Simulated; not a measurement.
# Manganese, beta-Sn type under PBEsol: structure, energy and stiffness

Aim: take manganese in the beta-Sn type structure, relax it, solve it on a dense k-mesh, then scale the cell to 7 volumes from 88 to 112 % of the relaxed one and try a fit of the equation of state. The start is ferromagnetic. The k-meshes are 14×14×10 for the relaxation; 25×25×23 for the dense run; 17×17×16 for the volumes.

Program: an electronic-structure code. Level of theory: DFT PBEsol, plane waves (420 eV) with PAW, scalar-relativistic; PBE-made PAW files. These are calculated values, not measurements.

### Step 1. The starting structure

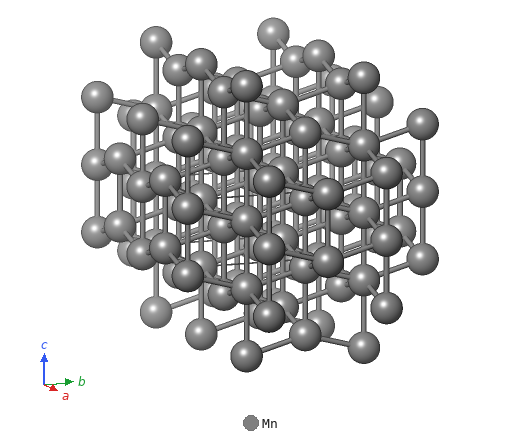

The structure, seen slightly off an axis (manganese grey). 2×1×2 conventional cells are drawn; the run uses a primitive one. Any atoms on the faces are drawn again on the opposite ones, and bonded neighbours outside are added.

As a file:

```
Mn
1.0
    -2.24386    2.24386    1.22515
     2.24386   -2.24386    1.22515
     2.24386    2.24386   -1.22515
Mn
2
Direct
  0.00000 0.00000 0.00000
  0.75000 0.25000 0.50000
```

Starting moments (μB): +3 ×2.

### Step 2. Relaxing cell and atoms

input.yaml

```yaml
crystal:
  lattice:
    - [-2.2438589898, 2.2438589898, 1.2251470084]
    - [2.2438589898, -2.2438589898, 1.2251470084]
    - [2.2438589898, 2.2438589898, -1.2251470084]
  atoms:
    - { symbol: Mn, position: [0.0, 0.0, 0.0], spin: 3.0 }
    - { symbol: Mn, position: [0.75, 0.25, 0.5], spin: 3.0 }
hamiltonian:
  xc: pbesol
  pseudopotentials:
    kind: paw
    paw:
      Mn: "pseudopotentials/Mn.paw"
basis:
  ecutwfc: 420
  fft_grid_basis: typed
kpoints:
  mp_grid: { grid: [14, 14, 10], shift: [0, 0, 0] }
magnetization:
  spin_polarized: true
scf:
  occupations: { method: fermi_dirac, width: 0.05 }
relax:
  max_steps: 60
  f_tol: 0.01
  cell: {}
output:
  write_density: true
  write_potential: true
  elf: true
  volumetric_format: npy
```

Output:

```text
Warning: <dir> the record states the generating functional pbe (its physics header spells it `PBE`), which answers neither for hamiltonian.xc's functional nor for the pbesol family's — results may be inconsistent (PPs are generated against a specific XC)
Warning: crystal.symmetry: narrowed to the stabiliser of the k-point mesh — unitary ops 16 → 4; excluded 12 operations that carry a point of the 14×14×10 mesh (shift [0, 0, 0]) off the mesh (the run samples exactly the mesh kpoints.mp_grid names, as under crystal.symmetry.detect: false, and its converged state has the mesh's symmetry, not the crystal's; ε∞, the Born charges and the force constants of a linear response (`dielectric:` by the response, `phonons.method: dfpt`) are averaged over those of the crystal's operations that the state keeps within a tolerance, where `mesh_tensors`, `unaveraged_element` or `gamma_mean_max_change_ev_ang2` stands beside them; a row that `dielectric.field_direction` solves alone is averaged likewise, with nothing beside; a Γ-centred mesh of equal divisions is mapped onto itself by every operation and keeps the whole group, as does a half-shifted one under kpoints.further_shifts: images)
Warning: RAYON_NUM_THREADS=2 ignored (pool sized by the plan → 2); use --threads N
Engine: dft, aarch64-unknown-linux-gnu
Pseudopotentials: kind: paw
Pseudopotential: Mn, paw, valence charge 15, recommended cutoff 420 eV (normal), <dir>
Functional definition: PBEsol
  exchange = pbesol_x
  correlation = pbesol_c
Crystal: 2 atoms, lattice volume = 24.674 Å³
Basis set: ecut = 420 eV, 485 PW (Γ), exchange–correlation on 48×48×48 points (8 copies of the dense FFT grid, shifted against one another)
Bands: 22, of which v1, the nominal top of the filled ones, is band 15 counted from 1 (14 counted from 0)
Symmetry: 4 space group operations
k-points: 534 of 1960
Non-local potential: Mn, projectors of the file, l = 0: 3, l = 1: 2, l = 2: 3, l = 3: 1
PAW form: soft (Blöchl's): semilocal exchange-correlation on the pseudo side does not see the compensation charge
PAW frozen core: Mn, regenerated for the run's functional, and the local potential with it (the file was generated under x = pbe(κ = 0.804, μ = 0.2195149727645171), c = pbe(β = 0.06672455060314922))
PAW one-centre angular grid: Mn, 590 points (default); XC on 64 Gauss nodes
Initial density: superposition of atomic densities (chi_scale 0.1, normalization cell)
Starting moments: Σ|m| = 6 μB on 2 of 2 sites
Initial wavefunctions: pseudopotential atomic-orbital guess
Functional: x = pbesol(κ = 0.804, μ = 0.12345679012345678), c = pbesol(β = 0.046)
SCF iter   1: F=—  HF=-7734.468788 eV  |F-HF|=—  |Δ(HF+E_count)|=         —  Δρ=9.60e-2 (↑9.60e-2 ↓3.47e-2)  dr2=1.86e0  dr2_m=5.99e-1  M=4.785 μB ∫|m|=4.810 μB  β_m=0.30  ethr=3.10e-3  ⟨swp⟩=3.4  Hψ=82941  notcnv=0
Mixer restart at iter 1: flushing history
preconditioner: auto → none  [metal: Δε(μ)=0.001 eV  Ē_g=7.060 eV  σ=0.050 eV  W_gap=0.01  n_scr=8 (ndim 8)  ℏωp=28.0 eV  f_vac=0.000  D(μ)=3.57/eV (n_scr^D=52)  sad-step TF]
SCF iter   2: F=—  HF=-7734.040006 eV  |F-HF|=—  |Δ(HF+E_count)|=   4.29e-1  Δρ=4.64e-2 (↑4.64e-2 ↓2.82e-2)  dr2=2.35e-1  dr2_m=2.64e-1  M=4.747 μB ∫|m|=4.780 μB  β_m=0.42  ethr=3.10e-3  ⟨swp⟩=2.9  Hψ=42891  notcnv=0  defer=1155
SCF iter   3: F=—  HF=-7736.271353 eV  |F-HF|=—  |Δ(HF+E_count)|=         —  Δρ=1.81e-1 (↑1.81e-1 ↓1.36e-1)  dr2=5.34e-1  dr2_m=5.59e0  M=1.998 μB ∫|m|=2.039 μB  β_m=1.00  ethr=7.83e-4  ⟨swp⟩=2.0  Hψ=30204  notcnv=0  defer=1155
Mixer restart at iter 3: flushing history
SCF iter   4: F=—  HF=-7737.590315 eV  |F-HF|=—  |Δ(HF+E_count)|=    1.32e0  Δρ=1.69e-1 (↑1.69e-1 ↓3.16e-2)  dr2=5.48e0  dr2_m=1.51e0  M=3.378 μB ∫|m|=3.420 μB  β_m=0.42  ethr=1.67e-4  ⟨swp⟩=4.0  Hψ=64330  notcnv=0  defer=1150
SCF iter   5: F=—  HF=-7736.624357 eV  |F-HF|=—  |Δ(HF+E_count)|=   9.66e-1  Δρ=9.07e-2 (↑9.07e-2 ↓1.77e-2)  dr2=1.21e0  dr2_m=5.13e-1  M=1.777 μB ∫|m|=1.817 μB  β_m=0.35  ethr=1.67e-4  ⟨swp⟩=4.1  Hψ=73086  notcnv=0  defer=966
SCF iter   6: F=—  HF=-7736.029548 eV  |F-HF|=—  |Δ(HF+E_count)|=   5.95e-1  Δρ=7.15e-3 (↑7.15e-3 ↓3.29e-3)  dr2=8.26e-3  dr2_m=4.68e-3  M=2.459 μB ∫|m|=2.494 μB  β_m=0.52  ethr=1.67e-4  ⟨swp⟩=3.0  Hψ=60155  notcnv=0  defer=820
SCF iter   7: F=—  HF=-7736.054215 eV  |F-HF|=—  |Δ(HF+E_count)|=   2.47e-2  Δρ=8.43e-3 (↑8.43e-3 ↓1.86e-3)  dr2=1.31e-2  dr2_m=4.43e-3  M=2.513 μB ∫|m|=2.549 μB  β_m=0.60  ethr=2.75e-5  ⟨swp⟩=3.0  Hψ=41984  notcnv=0  defer=767
SCF iter   8: F=—  HF=-7736.058174 eV  |F-HF|=—  |Δ(HF+E_count)|=   3.96e-3  Δρ=4.24e-4 (↑2.86e-4 ↓4.24e-4)  dr2=2.38e-5  dr2_m=1.94e-5  M=2.478 μB ∫|m|=2.513 μB  β_m=0.80  ethr=2.75e-5  ⟨swp⟩=2.0  Hψ=37555  notcnv=0  defer=776
SCF iter   9: F=—  HF=-7736.058346 eV  |F-HF|=—  |Δ(HF+E_count)|=   1.72e-4  Δρ=2.91e-4 (↑2.29e-4 ↓2.91e-4)  dr2=1.69e-6  dr2_m=1.50e-5  M=2.475 μB ∫|m|=2.511 μB  β_m=0.90  ethr=7.93e-8  ⟨swp⟩=2.1  Hψ=39065  notcnv=0  defer=776
SCF iter  10: F=—  HF=-7736.058355 eV  |F-HF|=—  |Δ(HF+E_count)|=   9.11e-6  Δρ=3.40e-4 (↑3.40e-4 ↓2.20e-4)  dr2=3.69e-6  dr2_m=1.75e-5  M=2.472 μB ∫|m|=2.508 μB  β_m=0.90  ethr=5.63e-9  ⟨swp⟩=2.0  Hψ=40342  notcnv=0  defer=776
SCF iter  11: F=—  HF=-7736.058354 eV  |F-HF|=—  |Δ(HF+E_count)|=   1.35e-6  Δρ=1.87e-4 (↑1.87e-4 ↓1.60e-4)  dr2=4.18e-7  dr2_m=6.75e-6  M=2.472 μB ∫|m|=2.508 μB  β_m=0.94  ethr=5.63e-9  ⟨swp⟩=2.5  Hψ=36660  notcnv=0  defer=776
SCF iter  12: F=—  HF=-7736.058353 eV  |F-HF|=—  |Δ(HF+E_count)|=   7.49e-7  Δρ=8.97e-5 (↑7.73e-5 ↓8.97e-5)  dr2=1.34e-7  dr2_m=1.55e-6  M=2.471 μB ∫|m|=2.507 μB  β_m=0.97  ethr=1.39e-9  ⟨swp⟩=2.1  Hψ=35194  notcnv=0  defer=776
SCF iter  13: F=—  HF=-7736.058353 eV  |F-HF|=—  |Δ(HF+E_count)|=   3.92e-8  Δρ=2.81e-5 (↑2.81e-5 ↓8.12e-6)  dr2=9.14e-8  dr2_m=6.46e-8  M=2.469 μB ∫|m|=2.505 μB  β_m=0.90  ethr=4.47e-10  ⟨swp⟩=2.0  Hψ=38287  notcnv=0  defer=776
SCF iter  14: F=—  HF=-7736.058353 eV  |F-HF|=—  |Δ(HF+E_count)|=   1.31e-8  Δρ=7.34e-6 (↑7.34e-6 ↓2.48e-6)  dr2=5.27e-9  dr2_m=5.07e-9  M=2.469 μB ∫|m|=2.505 μB  β_m=0.91  ethr=3.05e-10  ⟨swp⟩=2.2  Hψ=30928  notcnv=0  defer=776
SCF iter  15: F=-7736.058353 eV  HF=-7736.058353 eV  |F-HF|=5.28e-11  |Δ(HF+E_count)|=  2.39e-10  Δρ=4.93e-7 (↑2.88e-7 ↓4.93e-7)  dr2=7.84e-11  dr2_m=9.77e-12  M=2.469 μB ∫|m|=2.505 μB  ethr=1.76e-11  ⟨swp⟩=4.7  Hψ=117533  notcnv=0
SCF 1 converged in 15 iterations: F = -7736.058353 eV  dr2 = 7.84e-11
relax step   1: F+E_penalty+E_count = -7736.05835305 eV  Δ(F+E_penalty+E_count) = +0.000e0 eV  max|allowed force component| = 2.315e-4 eV/Å  Δτ_max = 0.0000 Å  P = -14.471 GPa  Ω = 24.674 Å³  (15 SCF iters, dr2 threshold 1.00e-7 eV, accepted)
[... from here on, the SCF cycles and remarks between the steps are left out ...]
relax step   2: F+E_penalty+E_count = -7736.15770659 eV  Δ(F+E_penalty+E_count) = -9.935e-2 eV  max|allowed force component| = 4.031e-3 eV/Å  Δτ_max = 0.0000 Å  P = -11.450 GPa  Ω = 23.473 Å³  energy of the carried Pulay correction = +2.647e-4 eV  (19 SCF iters, dr2 threshold 2.00e-7 eV, accepted)
relax step   3: F+E_penalty+E_count = -7736.13594517 eV  Δ(F+E_penalty+E_count) = +2.176e-2 eV  max|allowed force component| = 1.198e-2 eV/Å  Δτ_max = 0.0005 Å  P = +18.779 GPa  Ω = 20.824 Å³  energy of the carried Pulay correction = +8.934e-4 eV  (14 SCF iters, dr2 threshold 2.00e-7 eV, rejected (line search))
relax step   4: F+E_penalty+E_count = -7736.20938677 eV  Δ(F+E_penalty+E_count) = -5.168e-2 eV  max|allowed force component| = 2.152e-3 eV/Å  Δτ_max = 0.0001 Å  P = -1.595 GPa  Ω = 22.362 Å³  energy of the carried Pulay correction = +5.191e-4 eV  (14 SCF iters, accepted)
relax step   5: F+E_penalty+E_count = -7736.21279980 eV  Δ(F+E_penalty+E_count) = -3.413e-3 eV  max|allowed force component| = 6.117e-3 eV/Å  Δτ_max = 0.0002 Å  P = +1.029 GPa  Ω = 22.109 Å³  energy of the carried Pulay correction = +5.781e-4 eV  (11 SCF iters, dr2 threshold 2.00e-7 eV, accepted)
relax step   6: F+E_penalty+E_count = -7736.21511578 eV  Δ(F+E_penalty+E_count) = -2.316e-3 eV  max|allowed force component| = 6.449e-3 eV/Å  Δτ_max = 0.0003 Å  P = +1.312 GPa  Ω = 22.071 Å³  energy of the carried Pulay correction = +5.864e-4 eV  (14 SCF iters, dr2 threshold 2.00e-7 eV, accepted)
relax step   7: F+E_penalty+E_count = -7736.24508832 eV  Δ(F+E_penalty+E_count) = -2.997e-2 eV  max|allowed force component| = 1.279e-2 eV/Å  Δτ_max = 0.0026 Å  P = +3.080 GPa  Ω = 21.911 Å³  energy of the carried Pulay correction = +6.196e-4 eV  (12 SCF iters, dr2 threshold 2.00e-7 eV, accepted)
relax step   8: F+E_penalty+E_count = -7736.33540978 eV  Δ(F+E_penalty+E_count) = -9.032e-2 eV  max|allowed force component| = 3.081e-2 eV/Å  Δτ_max = 0.0012 Å  P = +2.757 GPa  Ω = 21.841 Å³  energy of the carried Pulay correction = +6.340e-4 eV  (10 SCF iters, dr2 threshold 2.00e-7 eV, accepted)
relax step   9: F+E_penalty+E_count = -7736.52239564 eV  Δ(F+E_penalty+E_count) = -1.870e-1 eV  max|allowed force component| = 4.412e-2 eV/Å  Δτ_max = 0.0002 Å  P = +0.981 GPa  Ω = 21.730 Å³  energy of the carried Pulay correction = +6.599e-4 eV  (11 SCF iters, dr2 threshold 2.00e-7 eV, accepted)
relax step  10: F+E_penalty+E_count = -7736.80606682 eV  Δ(F+E_penalty+E_count) = -2.837e-1 eV  max|allowed force component| = 2.119e-2 eV/Å  Δτ_max = 0.0028 Å  P = -2.999 GPa  Ω = 21.736 Å³  energy of the carried Pulay correction = +6.627e-4 eV  (14 SCF iters, dr2 threshold 2.00e-7 eV, accepted)
relax step  11: F+E_penalty+E_count = -7737.05794060 eV  Δ(F+E_penalty+E_count) = -2.519e-1 eV  max|allowed force component| = 1.839e-3 eV/Å  Δτ_max = 0.0016 Å  P = -0.502 GPa  Ω = 21.209 Å³  energy of the carried Pulay correction = +7.940e-4 eV  (9 SCF iters, dr2 threshold 2.00e-7 eV, accepted)
relax step  12: F+E_penalty+E_count = -7737.22451018 eV  Δ(F+E_penalty+E_count) = -1.666e-1 eV  max|allowed force component| = 1.741e-2 eV/Å  Δτ_max = 0.0014 Å  P = +2.905 GPa  Ω = 20.649 Å³  energy of the carried Pulay correction = +9.376e-4 eV  (17 SCF iters, dr2 threshold 2.00e-7 eV, accepted)
relax step  13: F+E_penalty+E_count = -7737.22237023 eV  Δ(F+E_penalty+E_count) = +2.140e-3 eV  max|allowed force component| = 5.575e-3 eV/Å  Δτ_max = 0.0016 Å  P = -3.762 GPa  Ω = 20.837 Å³  energy of the carried Pulay correction = +8.872e-4 eV  (11 SCF iters, dr2 threshold 2.00e-7 eV, rejected (line search))
relax step  14: F+E_penalty+E_count = -7737.23899684 eV  Δ(F+E_penalty+E_count) = -1.449e-2 eV  max|allowed force component| = 2.596e-2 eV/Å  Δτ_max = 0.0004 Å  P = +4.211 GPa  Ω = 20.523 Å³  energy of the carried Pulay correction = +9.727e-4 eV  (13 SCF iters, accepted)
relax step  15: F+E_penalty+E_count = -7737.20323359 eV  Δ(F+E_penalty+E_count) = +3.576e-2 eV  max|allowed force component| = 3.723e-2 eV/Å  Δτ_max = 0.0011 Å  P = -11.112 GPa  Ω = 21.707 Å³  energy of the carried Pulay correction = +6.798e-4 eV  (16 SCF iters, dr2 threshold 2.00e-7 eV, rejected (line search))
relax step  16: F+E_penalty+E_count = -7737.24536762 eV  Δ(F+E_penalty+E_count) = -6.371e-3 eV  max|allowed force component| = 5.290e-3 eV/Å  Δτ_max = 0.0019 Å  P = -0.307 GPa  Ω = 20.778 Å³  energy of the carried Pulay correction = +9.064e-4 eV  (16 SCF iters, accepted)
relax step  17: F+E_penalty+E_count = -7737.24560117 eV  Δ(F+E_penalty+E_count) = -2.336e-4 eV  max|allowed force component| = 4.361e-3 eV/Å  Δτ_max = 0.0001 Å  P = +0.013 GPa  Ω = 20.743 Å³  energy of the carried Pulay correction = +9.147e-4 eV  (9 SCF iters, dr2 threshold 2.00e-7 eV, accepted)
relax step  18: F+E_penalty+E_count = -7737.29090900 eV  Δ(F+E_penalty+E_count) = -4.531e-2 eV  max|allowed force component| = 4.270e-3 eV/Å  Δτ_max = 0.0000 Å  P = +3.022 GPa  Ω = 20.743 Å³  stress off target by 8.42e0 GPa  SCF on the basis re-selected at this cell (its energy is not comparable with the rows above)  (13 SCF iters)
relax step  19: F+E_penalty+E_count = -7737.30119454 eV  Δ(F+E_penalty+E_count) = -1.029e-2 eV  max|allowed force component| = 5.151e-3 eV/Å  Δτ_max = 0.0006 Å  P = +1.112 GPa  Ω = 20.840 Å³  energy of the carried Pulay correction = -3.007e-5 eV  (13 SCF iters, dr2 threshold 2.00e-7 eV, accepted)
relax step  20: F+E_penalty+E_count = -7737.30225366 eV  Δ(F+E_penalty+E_count) = -1.059e-3 eV  max|allowed force component| = 2.130e-3 eV/Å  Δτ_max = 0.0005 Å  P = -0.122 GPa  Ω = 20.916 Å³  energy of the carried Pulay correction = -5.233e-5 eV  (12 SCF iters, dr2 threshold 2.00e-7 eV, accepted)
relax step  21: F+E_penalty+E_count = -7737.30225916 eV  Δ(F+E_penalty+E_count) = -5.498e-6 eV  max|allowed force component| = 2.732e-3 eV/Å  Δτ_max = 0.0005 Å  P = -0.014 GPa  Ω = 20.909 Å³  energy of the carried Pulay correction = -5.037e-5 eV  (9 SCF iters, dr2 threshold 7.19e-8 eV, accepted)
relax step  22: F+E_penalty+E_count = -7737.30234186 eV  Δ(F+E_penalty+E_count) = -8.270e-5 eV  max|allowed force component| = 2.731e-3 eV/Å  Δτ_max = 0.0000 Å  P = -0.006 GPa  Ω = 20.909 Å³  stress off target by 4.72e-2 GPa  SCF on the basis re-selected at this cell (its energy is not comparable with the rows above)  (9 SCF iters)
basis re-selected at this cell: Δ(F+E_penalty+E_count) = -8.270e-5 eV, ΔP = +0.008 GPa vs the last step (what re-selecting the basis moved, of the pressure what is left beyond the Pulay correction that the steps carried, after the strain that the cell walked since its last selection, with what the two solves' SCF thresholds leave and, on support functions, any second-order correction that the steps lacked; it is no measure of the basis error at this ecutwfc). This SCF's stress stands 4.72e-2 GPa from its target on what of the cell is left free (relax.cell.stress_tol is 5.00e-2 GPa) and its largest allowed force component is 2.73e-3 eV/Å (relax.f_tol is 1.00e-2 eV/Å): within both
SCF converged after 9 iterations
Magnetization: 0.0000 μB (15.0000 up, 15.0000 down)
Absolute magnetization: 0.0000 μB (∫|ρ↑−ρ↓|, with the PAW one-centre terms)
Spin contamination: 0.0000 ħ² per cell (⟨S²⟩ above its minimum at these occupations)
Per-site moments (μB) at R_I (Å): [(5.953897671862098e-7, 0.967002974365747), (5.953897673963076e-7, 0.967002974365747)]
Free energy (F): -7737.302342 eV
Harris-Foulkes:  -7737.302342 eV  (|F-HF|=0.00e0)
Internal energy: -7737.272646 eV  (E = F + TS)
E sigma→0 (E₀):  -7737.287494 eV
Entropy (-TS):   -0.029696 eV (-14.848 meV/atom)
Fermi energy:    21.049418 eV
--- Per-component energies (eV) ---
  E_band       = -297.543570
  E_kinetic    = 619.640991
  E_local      = -3077.222023  (includes V_loc(G=0)·N_el)
  E_nonlocal   = 475.660856
  E_hartree    = 1282.518205
  E_xc         = -231.181564
  E_vxc        = -297.445877  (∫ρ·V_xc dr)
  E_paw        = -2532.961532  (= ΣΔE_a)
  E_vpaw       = -583.213950  (= ΣTr[D̂ρ^β])
  E_aug_tail   = -0.000019  (compensation charges beyond the density's cutoff)
  E_ewald      = -4274.066859
  E_core_change = 0.339301  (= ΣΔE_core)
  E_smearing   = -0.029696  (= −TS)
  E_closure    = 0.000000  (closes the sum)
  Σ components = -7737.302342   (vs F -7737.302342, Δ=0.00e0)
--- Forces (eV/Å), atoms counted from 1 ---
  atom   1  Mn     0.00273072    -0.00273072     0.00000000
  atom   2  Mn    -0.00273072     0.00273072    -0.00000000
  max |Σ_I F_I| component: 0.00e0 eV/Å
--- Stress (GPa, compression-positive) ---
       -0.002647      -0.006901      -0.025988
       -0.006901      -0.002647      -0.025988
       -0.025988      -0.025988      -0.011408
  P = ⅓ Tr σ = -0.0056 GPa (-0.056 kbar)
--- Band table (eV; the first three rows and the last of 1068) ---
  k-point 0 ↑: bands = ["-58.2145", "-58.0021", "-27.5024", "-26.7312", "-26.6229", "-26.6172", "-26.5265", "-26.5219", "12.3426", "16.1703", "18.9904", "19.0437", "20.0190", "20.4869", "20.5677", "20.5731", "21.6086", "21.6218", "21.6711", "22.8594", "30.5038", "40.1585"]
  k-point 1 ↑: bands = ["-58.2017", "-57.9996", "-27.4741", "-26.7751", "-26.6442", "-26.6244", "-26.5814", "-26.5268", "12.6879", "16.4344", "18.8465", "18.8756", "19.8495", "20.5585", "20.5681", "20.7476", "20.7481", "21.6368", "21.7037", "24.2125", "30.4858", "38.6201"]
  k-point 2 ↑: bands = ["-58.1667", "-57.9944", "-27.3939", "-26.8880", "-26.7254", "-26.6992", "-26.6424", "-26.5474", "13.6578", "17.1136", "18.3881", "18.5573", "19.4133", "19.4147", "20.9153", "21.2114", "21.2204", "21.6558", "21.7648", "26.2860", "30.4538", "35.4620"]
  k-point 533 ↓: bands = ["-58.0275", "-58.0275", "-27.3783", "-27.3783", "-26.7101", "-26.7101", "-26.6989", "-26.6989", "16.0507", "16.0507", "17.8266", "17.8266", "21.2913", "21.2913", "21.8293", "21.8293", "22.6036", "22.6036", "22.9558", "22.9558", "30.7543", "30.7543"]
--- Relaxed structure (20 steps of the walk, 17 accepted, 2 SCFs on fresh bases) ---
  F+E_penalty+E_count = -7737.30234186 eV   max|allowed force component| = 2.731e-3 eV/Å   (the final SCF, on the basis selected at the relaxed cell)
  cell:  # Å, volume = 20.9085 Å³
    - [-2.7904431554157725, 2.79122441746527, 1.181732934333443]
    - [2.79122441746527, -2.7904431554157725, 1.181732934333443]
    - [1.584538989754793, 1.584538989754793, -1.1803020514588696]
  atoms:
    - { symbol: Mn, position: [8.765011879961807e-5, -8.765011879961792e-5, 1.6263025962538383e-19] }
    - { symbol: Mn, position: [0.7499123498812006, 0.2500876501187995, 0.5000000000000002] }
```

Run time: 9.3 min. Hardware: 2 threads of an Arm CPU, shared host; peak memory 0.72 GiB.

Relaxation path:

```csv
step,energy change (meV/atom),largest force (eV/Å),pressure (GPa),volume (Å³/atom),accepted
1,0.00,0.0002,-14.47,12.337,yes
2,-49.68,0.0040,-11.45,11.737,yes
3,-38.80,0.0120,18.78,10.412,no
4,-75.52,0.0022,-1.60,11.181,yes
5,-77.22,0.0061,1.03,11.055,yes
6,-78.38,0.0064,1.31,11.036,yes
7,-93.37,0.0128,3.08,10.955,yes
8,-138.53,0.0308,2.76,10.920,yes
9,-232.02,0.0441,0.98,10.865,yes
10,-373.86,0.0212,-3.00,10.868,yes
11,-499.79,0.0018,-0.50,10.605,yes
12,-583.08,0.0174,2.91,10.325,yes
13,-582.01,0.0056,-3.76,10.419,no
14,-590.32,0.0260,4.21,10.261,yes
15,-572.44,0.0372,-11.11,10.853,no
16,-593.51,0.0053,-0.31,10.389,yes
17,-593.62,0.0044,0.01,10.372,yes
18,-616.28,0.0043,3.02,10.372,yes
19,-621.42,0.0052,1.11,10.420,yes
20,-621.95,0.0021,-0.12,10.458,yes
21,-621.95,0.0027,-0.01,10.454,yes
22,-621.99,0.0027,-0.01,10.454,yes
```

Steps that repeat a cell are solved on a basis chosen anew, so their changes of energy are no gain of the relaxation.

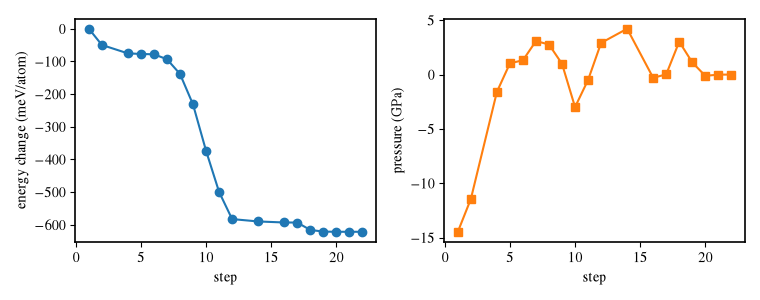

Energy and pressure over the accepted steps.

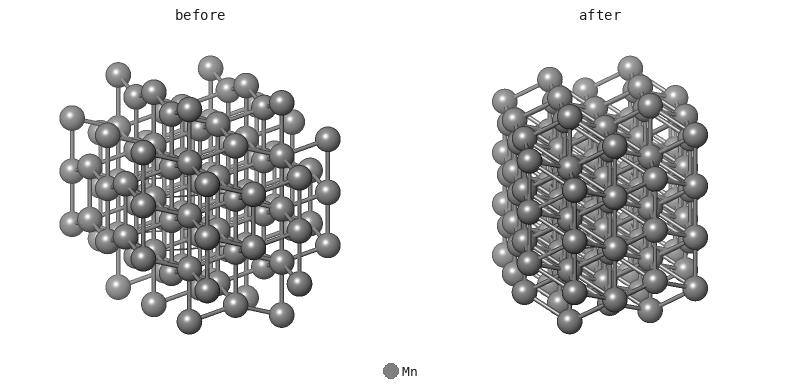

Start and end of the relaxation side by side. The cells drawn are those of the first picture.

The cell of the run, before and after:

|  | before | after | change |
| --- | --- | --- | --- |
| a (Å) | 3.402 | 4.120 | +21.1 % |
| b (Å) | 3.402 | 4.120 | +21.1 % |
| c (Å) | 3.402 | 2.533 | -25.5 % |
| α (°) | 97.45 | 97.67 | +0.2 % |
| β (°) | 97.45 | 97.67 | +0.2 % |
| γ (°) | 137.78 | 146.66 | +6.4 % |
| volume (Å³/atom) | 12.337 | 10.454 | -15.3 % |
| shortest distance (Å) | 2.326 | 2.344 | +0.8 % |
| space group (spins left aside) | I4_1/amd | Fddd | changed |

[end of part 1 of 3]
